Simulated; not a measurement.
# Run report: SiH$_{3}$ (charge +1), geometry relaxation

System: SiH$_{3}$, charge +1, SMILES [SiH3+].
Method: CCSD(T)/def2-SVPD, RHF.

The atoms were displaced at random from an optimised geometry. Figures and captions count atoms from 1; the log counts them from 0 in places.

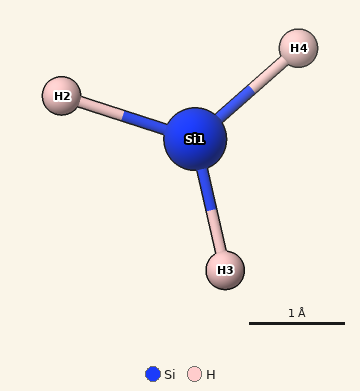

Figure 1. The structure as given in the input (ball-and-stick view, seen on its broad side; atoms are numbered from 1 in the order of the input). Bond lengths as drawn: H–Si 1.42 to 1.48 Å.

## Input
```yaml
crystal:
  periodic: [false, false, false]
  atoms:
    - {symbol: Si, position_ang: [-0.000317, -0.001023, -0.005638]}
    - {symbol: H, position_ang: [0.666784, 0.699332, 1.114914]}
    - {symbol: H, position_ang: [-0.101660, -1.420855, -0.008644]}
    - {symbol: H, position_ang: [-0.599659, 0.755525, -1.109619]}
basis:
  gaussian:
    orbitals: def2-SVPD
    fitting:
      mean_field: def2-universal-jkfit
      correlation: def2-SVP-rifit.json
total_charge: 1
hamiltonian:
  pseudopotentials:
    relativity: none
correlation:
  method: ccsd_t
  electrons: all
scf:
  lower_state_search: light
relax: {}
```

Launch command:
```bash
dft run in.yaml --threads 1 --pin off --max-ram 2610MiB --events-out events.jsonl --progress --plain --runs-dir runs
```

## Log
```
The last accepted step is kept in runs//last_step.txt (removed where the run ends without a failure and the disk answers)
Functional definition: HF
  name "HF"
  exchange = exact_x
  correlation = 0
182 factors; integrals over basis functions are off by at most 3.7e-1 eV
104 factors; integrals over basis functions are off by at most 7.2e0 eV
mean field evaluation 1: about -7897.9658 eV, gradient 8.0e0 eV
mean field evaluation 2: about -7898.2811 eV, gradient 2.0e0 eV
mean field evaluation 4: about -7898.3055 eV, gradient 2.0e-1 eV
mean field evaluation 8: about -7897.9658 eV, gradient 8.0e0 eV
mean field -7898.30574388 eV, -290.2573824237 hartree, gradient 2.9e-6 eV, S^2 0.000000; 0 other end points of the search recorded, 0 dependent functions left out
reference -7898.30574388 eV, -290.2573824237 hartree; 8, 8 occupied and 40, 40 virtual orbitals, 104 factors
second order -2.61014555 eV of doubles, -0.00000000 eV of singles
cycle   1  -3.09520125 eV  change   -4.9e-1 eV  update   4.9e-2
cycle   2  -3.28006607 eV  change   -1.8e-1 eV  update   1.7e-2
cycle   3  -3.28145760 eV  change   -1.4e-3 eV  update   3.2e-3
cycle   4  -3.28173780 eV  change   -2.8e-4 eV  update   8.6e-4
cycle   5  -3.28167117 eV  change    6.7e-5 eV  update   2.5e-4
cycle   6  -3.28163171 eV  change    3.9e-5 eV  update   5.5e-5
cycle   7  -3.28165339 eV  change   -2.2e-5 eV  update   1.4e-5
cycle   8  -3.28165272 eV  change    6.7e-7 eV  update   4.1e-6
perturbative correction -0.05217224 eV, -0.0019172944 hartree
the calculation of the forces begins
relax step   1: F+E_penalty+E_count = -7901.63956884 eV  Δ(F+E_penalty+E_count) = +0.000e0 eV  max|allowed force component| = 1.052e0 eV/Å  Δτ_max = 0.0000 Å  (35 SCF iters, accepted)
these checks for a lower state are left out or cut short: starts, cluster_reference, orbital_swaps, neighbouring_geometries, increment
182 factors; integrals over basis functions are off by at most 3.6e-1 eV
104 factors; integrals over basis functions are off by at most 7.2e0 eV
mean field -7898.32501626 eV, -290.2580906704 hartree, gradient 1.5e-6 eV, S^2 0.000000; 0 other end points of the search recorded, 0 dependent functions left out
reference -7898.32501626 eV, -290.2580906704 hartree; 8, 8 occupied and 40, 40 virtual orbitals, 104 factors
second order -2.61046009 eV of doubles, -0.00000000 eV of singles
cycle   1  -3.09586565 eV  change   -4.9e-1 eV  update   4.9e-2
cycle   2  -3.28167562 eV  change   -1.9e-1 eV  update   1.7e-2
cycle   3  -3.28316853 eV  change   -1.5e-3 eV  update   3.2e-3
cycle   4  -3.28346377 eV  change   -3.0e-4 eV  update   8.7e-4
cycle   5  -3.28339601 eV  change    6.8e-5 eV  update   2.6e-4
cycle   6  -3.28335486 eV  change    4.1e-5 eV  update   5.6e-5
cycle   7  -3.28337719 eV  change   -2.2e-5 eV  update   1.4e-5
cycle   8  -3.28337631 eV  change    8.8e-7 eV  update   4.1e-6
perturbative correction -0.05268695 eV, -0.0019362096 hartree
the calculation of the forces begins
relax step   2: F+E_penalty+E_count = -7901.66107951 eV  Δ(F+E_penalty+E_count) = -2.151e-2 eV  max|allowed force component| = 2.802e-1 eV/Å  Δτ_max = 0.0300 Å  (24 SCF iters, accepted)
these checks for a lower state are left out or cut short: starts, cluster_reference, orbital_swaps, neighbouring_geometries, increment
182 factors; integrals over basis functions are off by at most 3.7e-1 eV
104 factors; integrals over basis functions are off by at most 7.2e0 eV
mean field evaluation 16: about -7898.3262 eV, gradient 1.2e0 eV
mean field -7898.32684665 eV, -290.2581579362 hartree, gradient 8.5e-7 eV, S^2 0.000000; 0 other end points of the search recorded, 0 dependent functions left out
reference -7898.32684665 eV, -290.2581579362 hartree; 8, 8 occupied and 40, 40 virtual orbitals, 104 factors
second order -2.61062337 eV of doubles, -0.00000000 eV of singles
cycle   1  -3.09620681 eV  change   -4.9e-1 eV  update   4.9e-2
cycle   2  -3.28244371 eV  change   -1.9e-1 eV  update   1.7e-2
cycle   3  -3.28397913 eV  change   -1.5e-3 eV  update   3.2e-3
cycle   4  -3.28428159 eV  change   -3.0e-4 eV  update   8.7e-4
cycle   5  -3.28421359 eV  change    6.8e-5 eV  update   2.6e-4
cycle   6  -3.28417166 eV  change    4.2e-5 eV  update   5.6e-5
cycle   7  -3.28419412 eV  change   -2.2e-5 eV  update   1.4e-5
cycle   8  -3.28419326 eV  change    8.6e-7 eV  update   4.2e-6
perturbative correction -0.05290129 eV, -0.0019440865 hartree
the calculation of the forces begins
relax step   3: F+E_penalty+E_count = -7901.66394120 eV  Δ(F+E_penalty+E_count) = -2.862e-3 eV  max|allowed force component| = 2.090e-3 eV/Å  Δτ_max = 0.0139 Å  (23 SCF iters, accepted)
182 factors; integrals over basis functions are off by at most 3.7e-1 eV
104 factors; integrals over basis functions are off by at most 7.2e0 eV
mean field -7898.32684665 eV, -290.2581579362 hartree, gradient 8.5e-7 eV, S^2 0.000000; 1 other end points of the search recorded, 0 dependent functions left out
mean field evaluation 32: about -7898.3268 eV, gradient 8.5e-7 eV
reference -7898.32684665 eV, -290.2581579362 hartree; 8, 8 occupied and 40, 40 virtual orbitals, 104 factors
second order -2.61062337 eV of doubles, -0.00000000 eV of singles
cycle   1  -3.09620681 eV  change   -4.9e-1 eV  update   4.9e-2
cycle   2  -3.28244371 eV  change   -1.9e-1 eV  update   1.7e-2
cycle   3  -3.28397913 eV  change   -1.5e-3 eV  update   3.2e-3
cycle   4  -3.28428158 eV  change   -3.0e-4 eV  update   8.7e-4
cycle   5  -3.28421360 eV  change    6.8e-5 eV  update   2.6e-4
cycle   6  -3.28417167 eV  change    4.2e-5 eV  update   5.6e-5
cycle   7  -3.28419412 eV  change   -2.2e-5 eV  update   1.4e-5
cycle   8  -3.28419326 eV  change    8.6e-7 eV  update   4.2e-6
```

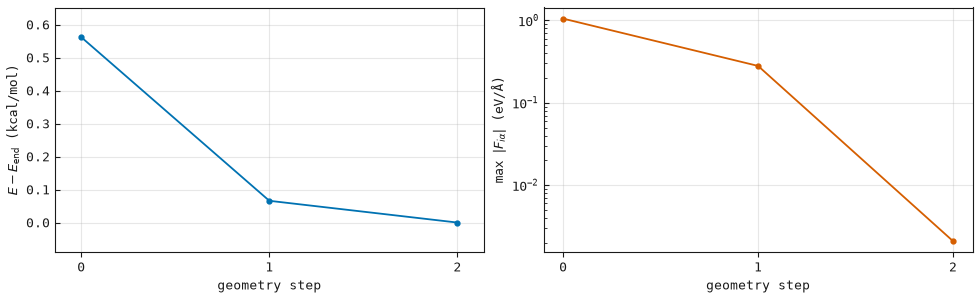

Figure 2. Progress of the relaxation, step by step (the first geometry is step 0 here and step 1 in the log).

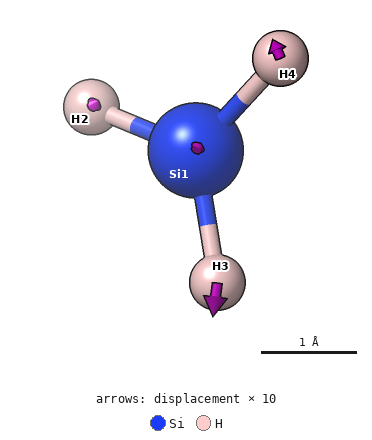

Figure 3. The starting structure with the displacements as pink arrows, magnified 10 times (ball-and-stick view, seen at a tilt). The two geometries are laid on each other by the best rigid fit. Over 2 geometry steps the energy falls by 0.56 kcal/mol. Largest force component: 1.1 eV/Å at the start, 0.0021 eV/Å at the end. H3 moves most after the best rigid fit: 0.038 Å. By element the largest moves are H 0.038 Å, Si 0.013 Å. Among the contacts that change: Si1–H3 1.423 → 1.468 Å, Si1–H2 1.480 → 1.468 Å. (Atoms are counted from 1 in the order of the input.)

```
perturbative correction -0.05290129 eV, -0.0019440865 hartree
the calculation of the forces begins
Total energy: -7901.66394120 eV, -290.3807938990 hartree
Atom 0 at    -0.008879     0.008131    -0.002261 Å, force     0.001817     0.002090     0.000376 eV/Å
Atom 1 at     0.663105     0.704503     1.101632 Å, force    -0.000692    -0.000784    -0.000268 eV/Å
Atom 2 at    -0.095626    -1.457275    -0.001009 Å, force    -0.000737     0.000126    -0.000442 eV/Å
Atom 3 at    -0.593453     0.777620    -1.107349 Å, force    -0.000388    -0.001432     0.000333 eV/Å
Dipole moment:    -0.000130    -0.000099    -0.000026 e Å
```

## Trajectory as extended XYZ (Å, eV, eV/Å), 3 frames, from step=1 to step=3
```
4
Properties=species:S:1:pos:R:3:forces:R:3 step=1 energy=-7901.63957
Si   -0.0003   -0.0010   -0.0056    0.0799   1.0517   0.2066
H     0.6668    0.6993    1.1149   -0.0877  -0.1090  -0.2089
H    -0.1017   -1.4209   -0.0086   -0.0224  -1.0023   0.0185
H    -0.5997    0.7555   -1.1096    0.0302   0.0596  -0.0162
4
Properties=species:S:1:pos:R:3:forces:R:3 step=2 energy=-7901.66108
Si   -0.0209    0.0051    0.0041    0.1527   0.2802  -0.0263
H     0.6675    0.7027    1.1005   -0.0629  -0.0254  -0.0167
H    -0.0917   -1.4488   -0.0041   -0.0507  -0.2563   0.0220
H    -0.5897    0.7740   -1.1095   -0.0391   0.0016   0.0210
4
Properties=species:S:1:pos:R:3:forces:R:3 step=3 energy=-7901.66394
Si   -0.0089    0.0081   -0.0023    0.0018   0.0021   0.0004
H     0.6631    0.7045    1.1016   -0.0007  -0.0008  -0.0003
H    -0.0956   -1.4573   -0.0010   -0.0007   0.0001  -0.0004
H    -0.5935    0.7776   -1.1073   -0.0004  -0.0014   0.0003
```

## Summary

- outcome: converged
- total energy: −290.380794 hartree
- SCF energy: −290.258158 hartree
- MP2 energy: −290.354097 hartree
- CCSD energy: −290.378850 hartree
- correlation energy: −0.122636 hartree
- (T) correction: −0.001944 hartree
- basis functions: 48
- largest force: 0.003 eV/Å
- T1 diagnostic: 0.005
- SCF solution under orbital rotations: stable
- hardware: 1 thread of Arm Neoverse V2, 128 GiB of memory available, shared host
- wall time: 5.4 s
- peak memory: 0.12 GiB

## Remarks

Settings chosen away from the usual ones: partner set to rattled (from base).
